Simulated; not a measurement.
# Lu3N2: from a guess to a relaxed structure, part 2 of 3

Aim: relax a trial structure of Lu3N2 and see where it ends.

DFT PBE, scalar-relativistic, plane waves, PAW.

### Step 4. Relaxation on the finer mesh

The end of the coarse run is made exact in the group found at a tolerance of 0.06 Å and reduced to its primitive cell.

The input, input.yaml:

```yaml
crystal:
  lattice:
    - [2.8971288839, 1.672658141, 3.8078780765]
    - [-2.8971288839, 1.672658141, 3.8078780765]
    - [0.0, -3.345316282, 3.8078780765]
  atoms:
    - { symbol: Lu, position: [0.0, 0.0, 0.0] }
    - { symbol: Lu, position: [0.3661473323, 0.3661473323, 0.3661473323] }
    - { symbol: Lu, position: [0.6338526677, 0.6338526677, 0.6338526677] }
    - { symbol: "N", position: [0.8061743659, 0.8061743659, 0.8061743659] }
    - { symbol: "N", position: [0.1938256341, 0.1938256341, 0.1938256341] }
basis:
  ecutwfc: 420
kpoints:
  mp_grid: { grid: [12, 12, 12] }
hamiltonian:
  xc: pbe
scf:
  occupations: { method: gaussian, width: 0.1 }
output:
  forces: true
  stress: true
  eigenvalues: true
  write_density: true
  write_potential: true
  elf: true
  volumetric_format: npy
relax:
  adjacent_minimum: "off"
  f_tol: 0.01
  max_steps: 80
  cell: { stress_tol: 0.05 }
```

Started as:

```bash
$ dft run input.yaml --threads 1 --pin off --max-ram 2560MiB --backend cpu --events-out ev --progress --plain --runs-dir out
```

Standard output:

```text
Warning: RAYON_NUM_THREADS=1 ignored (pool sized by the plan → 1); use --threads N
Engine: dft, x86_64-unknown-linux-gnu
Pseudopotentials: kind: paw
Pseudopotential: Lu, paw, valence charge 25, recommended cutoff 420 eV (normal), Lu.paw
Pseudopotential: N, paw, valence charge 5, recommended cutoff 420 eV (normal), N.paw
Functional definition: PBE
  parameter kappa = 0.804
  parameter beta = 0.06672455060314922
  exchange = pbe_x(kappa = kappa, mu = beta*pi^2/3)
  correlation = pbe_c(beta = beta)
Crystal: 5 atoms, lattice volume = 110.716 Å³
Basis set: ecut = 420 eV, 2173 PW (Γ), exchange–correlation on 72×72×72 points (8 copies of the dense FFT grid, shifted against one another)
Bands: 51, of which v1, the nominal top of the filled ones, is band 43 counted from 1 (42 counted from 0)
Symmetry: 12 space group operations
Space group: R-3m (ITA 166), of the structure as read, at distance tolerance 4.8e-5 Å
k-points: 189 of 1728
Non-local potential: Lu, projectors of the file, l = 0: 3, l = 1: 2, l = 2: 2, l = 3: 3
Non-local potential: N, projectors of the file, l = 0: 2, l = 1: 2, l = 2: 1
PAW form: soft (Blöchl's): semilocal exchange-correlation on the pseudo side does not see the compensation charge
PAW one-centre angular grid: Lu, 590 points (default); XC on 64 Gauss nodes
PAW one-centre angular grid: N, 110 points (default); XC on 64 Gauss nodes
Initial density: superposition of atomic densities (neutral atoms: chi_scale 0, normalization atom), corrected by the library's trained network
Initial wavefunctions: pseudopotential atomic-orbital guess
Functional: x = pbe(κ = 0.804, μ = 0.2195149727645171), c = pbe(β = 0.06672455060314922)
SCF iter   1: F=—  HF=-44963.794745 eV  |F-HF|=—  |Δ(HF+E_count)|=         —  Δρ=9.67e-3  dr2=1.61e-1  ethr=1.77e-3  ⟨swp⟩=7.0  Hψ=44489  notcnv=0
preconditioner: auto → Kerker (q_TF=auto, 2.611 Å⁻¹)  [metal: Δε(μ)=0.007 eV  Ē_g=11.737 eV  σ=0.100 eV  W_gap=0.04  n_scr=32 (ndim 8)  ℏωp=31.4 eV  f_vac=0.000  D(μ)=3.61/eV (n_scr^D=20)]
SCF iter   2: F=—  HF=-44963.766134 eV  |F-HF|=—  |Δ(HF+E_count)|=   2.86e-2  Δρ=5.42e-3  dr2=5.11e-2  ethr=1.90e-4  ⟨swp⟩=2.4  Hψ=18589  notcnv=0  defer=151
SCF iter   3: F=—  HF=-44963.763139 eV  |F-HF|=—  |Δ(HF+E_count)|=   3.00e-3  Δρ=2.42e-3  dr2=7.55e-3  ethr=6.01e-5  ⟨swp⟩=2.0  Hψ=15231  notcnv=0  defer=151
SCF iter   4: F=—  HF=-44963.757139 eV  |F-HF|=—  |Δ(HF+E_count)|=   6.00e-3  Δρ=1.56e-3  dr2=3.23e-3  ethr=8.88e-6  ⟨swp⟩=3.2  Hψ=23020  notcnv=0  defer=423
SCF iter   5: F=—  HF=-44963.756638 eV  |F-HF|=—  |Δ(HF+E_count)|=   5.01e-4  Δρ=5.00e-4  dr2=5.86e-4  ethr=3.80e-6  ⟨swp⟩=2.0  Hψ=14950  notcnv=0  defer=423
SCF iter   6: F=—  HF=-44963.756650 eV  |F-HF|=—  |Δ(HF+E_count)|=   1.13e-5  Δρ=3.62e-4  dr2=1.16e-4  ethr=6.89e-7  ⟨swp⟩=2.4  Hψ=19820  notcnv=0  defer=423
SCF iter   7: F=—  HF=-44963.756612 eV  |F-HF|=—  |Δ(HF+E_count)|=   3.74e-5  Δρ=1.85e-4  dr2=4.54e-5  ethr=1.37e-7  ⟨swp⟩=3.0  Hψ=21233  notcnv=0  defer=423
SCF iter   8: F=—  HF=-44963.756599 eV  |F-HF|=—  |Δ(HF+E_count)|=   1.33e-5  Δρ=7.89e-5  dr2=1.35e-5  ethr=5.34e-8  ⟨swp⟩=2.1  Hψ=16847  notcnv=0  defer=423
SCF iter   9: F=—  HF=-44963.756598 eV  |F-HF|=—  |Δ(HF+E_count)|=   1.02e-6  Δρ=4.18e-5  dr2=3.14e-6  ethr=1.59e-8  ⟨swp⟩=2.0  Hψ=16809  notcnv=0  defer=423
SCF iter  10: F=—  HF=-44963.756598 eV  |F-HF|=—  |Δ(HF+E_count)|=   2.08e-8  Δρ=2.02e-5  dr2=2.72e-7  ethr=3.70e-9  ⟨swp⟩=2.0  Hψ=16790  notcnv=0  defer=423
SCF iter  11: F=-44963.756598 eV  HF=-44963.756598 eV  |F-HF|=6.17e-8  |Δ(HF+E_count)|=   3.51e-8  Δρ=8.29e-6  dr2=5.89e-8  ethr=1.18e-10  ⟨swp⟩=20.5  Hψ=125509  notcnv=0
SCF 1 converged in 11 iterations: F = -44963.756598 eV  dr2 = 5.89e-8
  Residual-converged pass: ⟨swp⟩=1.1  Hψ=10411  notcnv=0  max |occ|·‖R‖ = 7.1e-9 eV (tolerance 1.0e-8 eV)  dr2=5.89e-8  dr2_onsite=8.25e-8  max |Δocc| = 9.4e-12
relax step   1: F+E_penalty+E_count = -44963.75659779 eV  Δ(F+E_penalty+E_count) = +0.000e0 eV  max|allowed force component| = 1.696e-2 eV/Å  Δτ_max = 0.0000 Å  P = +0.010 GPa  Ω = 110.716 Å³  (11 SCF iters, dr2 threshold 1.00e-7 eV, accepted)
Crystal: 5 atoms, lattice volume = 111.448 Å³
Basis set: ecut = 420 eV, 2197 PW (Γ), exchange–correlation on 72×72×72 points (8 copies of the dense FFT grid, shifted against one another)
Initial density: handed on by an earlier stage of this run
Initial wavefunctions: those handed on with the density
iter 1 solved again at ethr=6.70e-6 eV; its pass at ethr=3.10e-3 eV (dr2=5.69e-3 eV) is discarded
SCF iter   1: F=—  HF=-44963.756564 eV  |F-HF|=—  |Δ(HF+E_count)|=         —  Δρ=1.94e-3  dr2=5.43e-3  ethr=6.70e-6  ⟨swp⟩=3.2  Hψ=53717  notcnv=0
preconditioner: auto → Kerker (q_TF=auto, 2.608 Å⁻¹)  [metal: Δε(μ)=0.008 eV  Ē_g=11.751 eV  σ=0.100 eV  W_gap=0.04  n_scr=32 (ndim 8)  ℏωp=31.3 eV  f_vac=0.000  D(μ)=3.61/eV (n_scr^D=20)]
SCF iter   2: F=—  HF=-44963.755904 eV  |F-HF|=—  |Δ(HF+E_count)|=   6.60e-4  Δρ=9.45e-4  dr2=1.49e-3  ethr=6.39e-6  ⟨swp⟩=1.1  Hψ=9664  notcnv=0
SCF iter   3: F=—  HF=-44963.755932 eV  |F-HF|=—  |Δ(HF+E_count)|=   2.86e-5  Δρ=4.21e-4  dr2=1.42e-4  ethr=1.75e-6  ⟨swp⟩=2.0  Hψ=15410  notcnv=0
SCF iter   4: F=—  HF=-44963.755755 eV  |F-HF|=—  |Δ(HF+E_count)|=   1.78e-4  Δρ=2.56e-4  dr2=7.18e-5  ethr=1.67e-7  ⟨swp⟩=3.0  Hψ=20720  notcnv=0
SCF iter   5: F=—  HF=-44963.755762 eV  |F-HF|=—  |Δ(HF+E_count)|=   7.60e-6  Δρ=3.91e-4  dr2=1.94e-4  ethr=8.45e-8  ⟨swp⟩=2.0  Hψ=16673  notcnv=0
SCF iter   6: F=—  HF=-44963.755736 eV  |F-HF|=—  |Δ(HF+E_count)|=   2.64e-5  Δρ=4.11e-5  dr2=1.77e-6  ethr=8.45e-8  ⟨swp⟩=2.0  Hψ=15413  notcnv=0
SCF iter   7: F=—  HF=-44963.755738 eV  |F-HF|=—  |Δ(HF+E_count)|=   2.39e-6  Δρ=3.76e-5  dr2=1.52e-6  ethr=2.09e-9  ⟨swp⟩=3.0  Hψ=23148  notcnv=0
SCF iter   8: F=—  HF=-44963.755737 eV  |F-HF|=—  |Δ(HF+E_count)|=   1.03e-6  Δρ=2.81e-5  dr2=8.81e-7  ethr=1.79e-9  ⟨swp⟩=3.0  Hψ=21456  notcnv=0
SCF iter   9: F=-44963.755737 eV  HF=-44963.755737 eV  |F-HF|=2.99e-8  |Δ(HF+E_count)|=   1.64e-7  Δρ=4.74e-6  dr2=2.92e-8  ethr=7.68e-11  ⟨swp⟩=11.3  Hψ=102000  notcnv=0
SCF 2 converged in 9 iterations: F = -44963.755737 eV  dr2 = 2.92e-8
relax step   2: F+E_penalty+E_count = -44963.75573703 eV  Δ(F+E_penalty+E_count) = +8.608e-4 eV  max|allowed force component| = 3.060e-2 eV/Å  Δτ_max = 0.0071 Å  P = -0.092 GPa  Ω = 111.448 Å³  energy of the carried Pulay correction = -9.339e-4 eV  (9 SCF iters, dr2 threshold 6.53e-8 eV, accepted)
Crystal: 5 atoms, lattice volume = 111.331 Å³
iter 1 solved again at ethr=4.12e-7 eV; its pass at ethr=3.10e-3 eV (dr2=3.50e-4 eV) is discarded
SCF iter   1: F=—  HF=-44963.756152 eV  |F-HF|=—  |Δ(HF+E_count)|=         —  Δρ=5.92e-4  dr2=2.98e-4  ethr=4.12e-7  ⟨swp⟩=3.0  Hψ=52915  notcnv=0
preconditioner: auto → Kerker (q_TF=auto, 2.608 Å⁻¹)  [metal: Δε(μ)=0.003 eV  Ē_g=11.739 eV  σ=0.100 eV  W_gap=0.02  n_scr=32 (ndim 8)  ℏωp=31.3 eV  f_vac=0.000  D(μ)=3.60/eV (n_scr^D=20)]
SCF iter   2: F=—  HF=-44963.756100 eV  |F-HF|=—  |Δ(HF+E_count)|=   5.25e-5  Δρ=3.10e-4  dr2=1.07e-4  ethr=3.51e-7  ⟨swp⟩=2.0  Hψ=12582  notcnv=0
SCF iter   3: F=—  HF=-44963.756100 eV  |F-HF|=—  |Δ(HF+E_count)|=   1.98e-7  Δρ=1.58e-4  dr2=2.58e-5  ethr=1.26e-7  ⟨swp⟩=2.2  Hψ=18761  notcnv=0
SCF iter   4: F=—  HF=-44963.756068 eV  |F-HF|=—  |Δ(HF+E_count)|=   3.19e-5  Δρ=5.74e-5  dr2=4.55e-6  ethr=3.04e-8  ⟨swp⟩=3.0  Hψ=21766  notcnv=0
SCF iter   5: F=—  HF=-44963.756067 eV  |F-HF|=—  |Δ(HF+E_count)|=   8.71e-7  Δρ=2.10e-5  dr2=6.72e-7  ethr=5.35e-9  ⟨swp⟩=2.0  Hψ=17314  notcnv=0
SCF iter   6: F=-44963.756067 eV  HF=-44963.756067 eV  |F-HF|=6.27e-8  |Δ(HF+E_count)|=   2.34e-8  Δρ=6.02e-6  dr2=4.72e-8  ethr=2.42e-10  ⟨swp⟩=16.2  Hψ=123254  notcnv=0
SCF 3 converged in 6 iterations: F = -44963.756067 eV  dr2 = 4.72e-8
relax step   3: F+E_penalty+E_count = -44963.75606717 eV  Δ(F+E_penalty+E_count) = -3.301e-4 eV  max|allowed force component| = 1.830e-2 eV/Å  Δτ_max = 0.0040 Å  P = -0.043 GPa  Ω = 111.331 Å³  energy of the carried Pulay correction = -7.857e-4 eV  (6 SCF iters, dr2 threshold 2.05e-7 eV, accepted)
[... 13 lines left out ...]
relax step   4: F+E_penalty+E_count = -44963.75635348 eV  Δ(F+E_penalty+E_count) = -2.863e-4 eV  max|allowed force component| = 1.233e-2 eV/Å  Δτ_max = 0.0009 Å  P = +0.068 GPa  Ω = 111.108 Å³  energy of the carried Pulay correction = -5.014e-4 eV  (8 SCF iters, dr2 threshold 2.09e-8 eV, accepted)
[... 11 lines left out ...]
relax step   5: F+E_penalty+E_count = -44963.75624096 eV  Δ(F+E_penalty+E_count) = +1.125e-4 eV  max|allowed force component| = 9.159e-4 eV/Å  Δτ_max = 0.0005 Å  P = +0.002 GPa  Ω = 111.216 Å³  energy of the carried Pulay correction = -6.393e-4 eV  (6 SCF iters, dr2 threshold 3.81e-8 eV, accepted)
Initial wavefunctions: pseudopotential atomic-orbital guess (no wavefunctions were taken with the density)
iter 1 solved again at ethr=1.14e-7 eV; its pass at ethr=3.10e-3 eV (dr2=9.65e-5 eV) is discarded
SCF iter   1: F=—  HF=-44963.756832 eV  |F-HF|=—  |Δ(HF+E_count)|=         —  Δρ=5.18e-5  dr2=1.27e-7  ethr=1.14e-7  ⟨swp⟩=5.3  Hψ=87365  notcnv=0
SCF iter   2: F=—  HF=-44963.756849 eV  |F-HF|=—  |Δ(HF+E_count)|=   1.71e-5  Δρ=2.69e-5  dr2=4.69e-8  ethr=1.49e-10  ⟨swp⟩=3.7  Hψ=26358  notcnv=0
SCF iter   3: F=—  HF=-44963.756854 eV  |F-HF|=—  |Δ(HF+E_count)|=   5.51e-6  Δρ=1.26e-5  dr2=9.52e-9  ethr=5.51e-11  ⟨swp⟩=2.3  Hψ=19157  notcnv=0
SCF iter   4: F=—  HF=-44963.756856 eV  |F-HF|=—  |Δ(HF+E_count)|=   1.55e-6  Δρ=1.31e-6  dr2=2.04e-9  ethr=1.12e-11  ⟨swp⟩=2.4  Hψ=19960  notcnv=0
SCF iter   5: F=—  HF=-44963.756856 eV  |F-HF|=—  |Δ(HF+E_count)|=  9.75e-10  Δρ=6.14e-7  dr2=4.56e-10  ethr=2.40e-12  ⟨swp⟩=2.0  Hψ=17659  notcnv=0
SCF iter   6: F=—  HF=-44963.756856 eV  |F-HF|=—  |Δ(HF+E_count)|=  6.04e-10  Δρ=3.52e-7  dr2=1.81e-10  ethr=1.00e-12  ⟨swp⟩=2.0  Hψ=15950  notcnv=0
SCF iter   7: F=—  HF=-44963.756856 eV  |F-HF|=—  |Δ(HF+E_count)|=  3.57e-10  Δρ=2.39e-7  dr2=5.88e-11  ethr=1.00e-12  ⟨swp⟩=2.0  Hψ=14344  notcnv=0
SCF iter   8: F=-44963.756856 eV  HF=-44963.756856 eV  |F-HF|=2.18e-11  |Δ(HF+E_count)|=  2.98e-10  Δρ=1.10e-7  dr2=1.15e-11  ethr=1.00e-12  ⟨swp⟩=8.2  Hψ=67006  notcnv=0
SCF 6 converged in 8 iterations: F = -44963.756856 eV  dr2 = 1.15e-11
relax step   6: F+E_penalty+E_count = -44963.75685597 eV  Δ(F+E_penalty+E_count) = -6.150e-4 eV  max|allowed force component| = 7.168e-4 eV/Å  Δτ_max = 0.0000 Å  P = +0.010 GPa  Ω = 111.216 Å³  stress off target by 3.66e-2 GPa  SCF on the basis re-selected at this cell (its energy is not comparable with the rows above)  (8 SCF iters)
basis re-selected at this cell: Δ(F+E_penalty+E_count) = -6.150e-4 eV, ΔP = +0.008 GPa vs the last step (what re-selecting the basis moved, of the pressure what is left beyond the Pulay correction that the steps carried, after the strain that the cell walked since its last selection, with what the two solves' SCF thresholds leave and, on support functions, any second-order correction that the steps lacked; it is no measure of the basis error at this ecutwfc). This SCF's stress stands 3.66e-2 GPa from its target on what of the cell is left free (relax.cell.stress_tol is 5.00e-2 GPa) and its largest allowed force component is 7.17e-4 eV/Å (relax.f_tol is 1.00e-2 eV/Å): within both
SCF converged after 8 iterations
Free energy (F): -44963.756856 eV
Harris-Foulkes:  -44963.756856 eV  (|F-HF|=2.18e-11)
Internal energy: -44963.738892 eV  (E = F + TS)
E sigma→0 (E₀):  -44963.747874 eV
Entropy (-TS):   -0.017964 eV (-3.593 meV/atom)
Fermi energy:    10.958991 eV
--- Per-component energies (eV) ---
  E_band       = -141.616106
  E_kinetic    = 1512.444829
  E_local      = -21973.122670  (includes V_loc(G=0)·N_el)
  E_nonlocal   = 1822.993579
  E_hartree    = 9201.984408
  E_xc         = -773.125017
  E_vxc        = -925.314881  (∫ρ·V_xc dr)
  E_paw        = -22376.973753  (= ΣΔE_a)
  E_vpaw       = 1017.413826  (= ΣTr[D̂ρ^β])
  E_aug_tail   = 0.000263  (compensation charges beyond the density's cutoff)
  E_ewald      = -12377.940531
  E_smearing   = -0.017964  (= −TS)
  E_closure    = -0.000000  (closes the sum)
  Σ components = -44963.756856   (vs F -44963.756856, Δ=0.00e0)
--- Forces (eV/Å), atoms counted from 1 ---
  atom   1  Lu    -0.00000000     0.00000000     0.00000000
  atom   2  Lu     0.00000000     0.00000000     0.00054001
  atom   3  Lu    -0.00000000    -0.00000000    -0.00054001
  atom   4  N     -0.00000000    -0.00000000     0.00071681
  atom   5  N      0.00000000     0.00000000    -0.00071681
  max |Σ_I F_I| component: 3.47e-18 eV/Å
--- Stress (GPa, compression-positive) ---
       -0.004031      -0.000000      -0.000000
       -0.000000      -0.004031      -0.000000
       -0.000000      -0.000000       0.036623
  P = ⅓ Tr σ = 0.0095 GPa (0.095 kbar)
--- Band table (eV; the first three rows and the last of 189) ---
  k-point 0: bands = ["-44.7404", "-44.6968", "-44.6761", "-15.7237", "-15.6735", "-15.6735", "-15.5880", "-15.5880", "-15.3629", "-15.3502", "-15.3502", "-15.1397", "-1.5887", "-0.5853", "6.3469", "6.3615", "6.3696", "6.3750", "6.4305", "6.4305", "6.4309", "6.4334", "6.4377", "6.4377", "6.4468", "6.4636", "6.4742", "6.4742", "6.4912", "6.4912", "6.5623", "6.5623", "6.6376", "6.6376", "6.7214", "7.6577", "8.3783", "8.4769", "8.4769", "9.3994", "9.3994", "9.9463", "12.4520", "12.4520", "12.9713", "12.9713", "13.6649", "13.9180", "13.9180", "14.7111", "14.7111"]
  k-point 1: bands = ["-44.7399", "-44.6971", "-44.6762", "-15.7249", "-15.6841", "-15.6833", "-15.5753", "-15.5690", "-15.3630", "-15.3591", "-15.3522", "-15.1397", "-1.5726", "-0.5971", "6.3482", "6.3639", "6.3707", "6.3757", "6.4293", "6.4296", "6.4302", "6.4323", "6.4392", "6.4397", "6.4454", "6.4612", "6.4738", "6.4740", "6.4898", "6.4913", "6.5623", "6.5627", "6.6379", "6.6381", "6.7155", "7.6742", "8.3831", "8.4280", "8.4958", "9.4575", "9.4928", "9.9240", "12.2400", "12.3894", "12.9206", "13.0876", "13.6826", "13.8579", "13.9589", "14.6342", "14.7054"]
  k-point 2: bands = ["-44.7385", "-44.6981", "-44.6767", "-15.7286", "-15.7050", "-15.6952", "-15.5480", "-15.5300", "-15.3891", "-15.3589", "-15.3582", "-15.1398", "-1.5264", "-0.6315", "6.3522", "6.3705", "6.3738", "6.3778", "6.4260", "6.4276", "6.4291", "6.4303", "6.4416", "6.4423", "6.4439", "6.4543", "6.4723", "6.4734", "6.4863", "6.4915", "6.5626", "6.5638", "6.6386", "6.6394", "6.6995", "7.7238", "8.3156", "8.3998", "8.5621", "9.5960", "9.7290", "9.8717", "11.8220", "12.2971", "12.6686", "13.2789", "13.7350", "13.7512", "14.0676", "14.4384", "14.6915"]
  k-point 188: bands = ["-44.7208", "-44.7181", "-44.6743", "-15.7665", "-15.6635", "-15.6635", "-15.6337", "-15.6337", "-15.3417", "-15.3182", "-15.3182", "-15.1383", "-0.9994", "-0.9365", "6.3500", "6.3665", "6.3682", "6.3917", "6.4182", "6.4276", "6.4276", "6.4293", "6.4346", "6.4346", "6.4470", "6.4642", "6.4729", "6.4729", "6.4760", "6.4760", "6.5686", "6.5686", "6.6361", "6.6474", "6.6474", "7.4491", "8.8036", "8.8036", "8.9273", "9.4960", "9.5951", "9.5951", "12.6589", "12.6589", "12.7468", "13.0526", "13.0526", "13.2352", "13.2352", "14.3165", "14.3165"]
--- Relaxed structure (5 steps of the walk, 5 accepted, 1 SCFs on fresh bases) ---
  F+E_penalty+E_count = -44963.75685597 eV   max|allowed force component| = 7.168e-4 eV/Å   (the final SCF, on the basis selected at the relaxed cell)
  cell:  # Å, volume = 111.2164 Å³
    - [2.904114879370701, 1.676691507362272, 3.80671889092107]
    - [-2.904114879370701, 1.676691507362272, 3.80671889092107]
    - [5.938173011241477e-19, -3.353383014724544, 3.80671889092107]
  atoms:
    - { symbol: Lu, position: [3.226895497871743e-20, 3.226895497871745e-20, 3.2268954978717535e-20] }
    - { symbol: Lu, position: [0.3658230866240758, 0.3658230866240758, 0.3658230866240758] }
    - { symbol: Lu, position: [0.6341769133759242, 0.6341769133759242, 0.6341769133759242] }
    - { symbol: N, position: [0.8064771363476663, 0.8064771363476663, 0.8064771363476663] }
    - { symbol: N, position: [0.1935228636523336, 0.1935228636523336, 0.1935228636523336] }
```

Wall time 17 min (1 thread of Intel Xeon at 2.50GHz (Skylake/Cascade Lake), shared host); peak memory 0.95 GiB.

Step by step:

```
step  energy from step 1 (eV/cell)  largest force component (eV/Å)  pressure (GPa)  volume (Å³)
   1                        0.0000                          0.0170            0.01       110.72
   2                        0.0009                          0.0306           -0.09       111.45
   3                        0.0005                          0.0183           -0.04       111.33
   4                        0.0002                          0.0123            0.07       111.11
   5                        0.0004                          0.0009            0.00       111.22
   6                       -0.0003                          0.0007            0.01       111.22
```

Step 1 is the start. Step 6 repeats the geometry before it on a plane-wave basis chosen anew for that cell, so its energy need not be comparable with the rows above.

Lengths and angles in the start's conventional setting:

|  | before | after | change |
| --- | --- | --- | --- |
| a (Å) | 5.794 | 5.808 | +0.2 % |
| b (Å) | 5.794 | 5.808 | +0.2 % |
| c (Å) | 11.424 | 11.420 | 0.0 % |
| volume (Å³/atom) | 22.14 | 22.24 | +0.5 % |
| shortest distance (Å) | 1.969 | 1.968 | 0.0 % |
| space group (0.01 Å) | R-3m | R-3m | same |

Forces and stress were held to the start's 12 operations: a distortion of lower symmetry was not tested.

Axes a, b and c in the maps are those of this run's conventional cell (a, b, c = 5.808, 5.808, 11.420 Å).

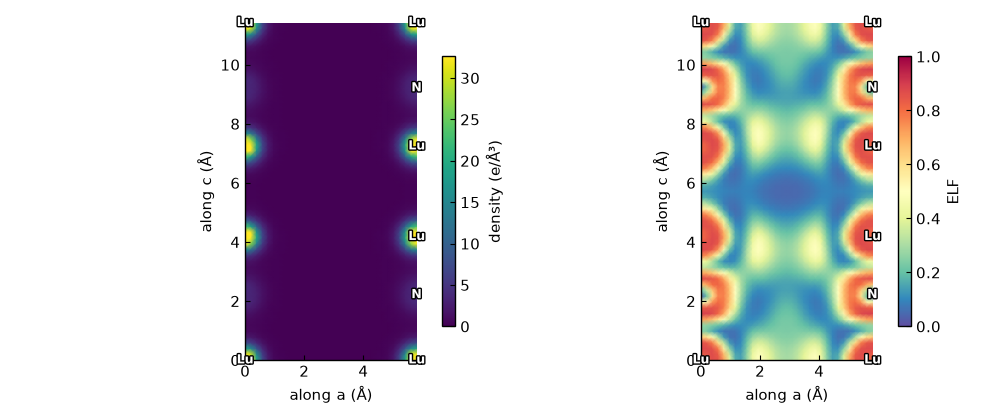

Density (left) and ELF (right) in a lattice plane of the grid's cell (edges 5.81 and 11.42 Å, at 0.000 of the third edge), which holds Lu and N. Only atoms in the plane are labelled; the density scale stops at 32.60 e/Å³. Both are smooth fields of the valence electrons: close to the nuclei they are not physical.

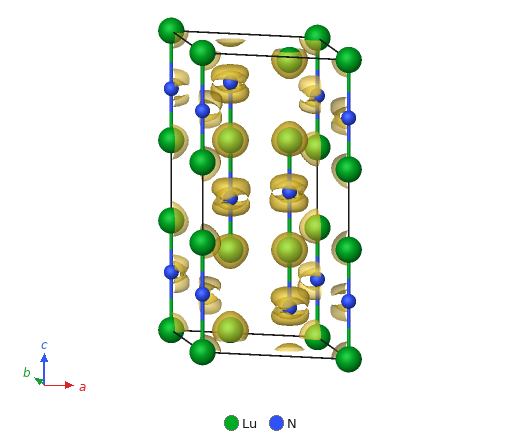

Surface of ELF = 0.79, drawn in one cell.

Outside the cores ELF peaks at 0.89 in the shell around N, 0.6 Å from N; 0.85 beside N, off the lines to its neighbours, 0.6 Å from N; 0.50 between the atoms, 1.9 Å from Lu.

(Part 2 of 3 ends here.)
